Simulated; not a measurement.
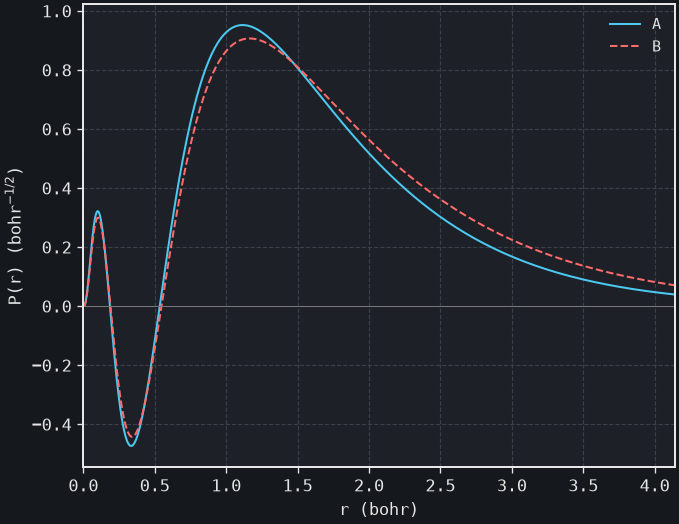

Two nuclei with the same 79 electrons, [Xe] 4f14 5d10 6s1 (high spin), were computed: Hg⁺; Tl²⁺. Level of theory: scalar-relativistic Kohn-Sham, LDA (Slater exchange, Perdew-Wang correlation), spin-polarised, spherical densities, finite nucleus. Computed with the in-house radial solver.

The plot shows P(r) = r R(r) of the 5d up orbital in both runs (large components where relativistic).

**Assign A and B.**

A is Tl²⁺ (⟨r⟩ = 1.37 bohr, eigenvalue −33.6 eV); B is Hg⁺ (⟨r⟩ = 1.48 bohr, eigenvalue −19.2 eV). The larger nuclear charge pulls the orbital in.

Cost: of two timed runs behind this, the shorter took 7.9 s of wall time and the longer 8.1 s, on one thread (processor not recorded).
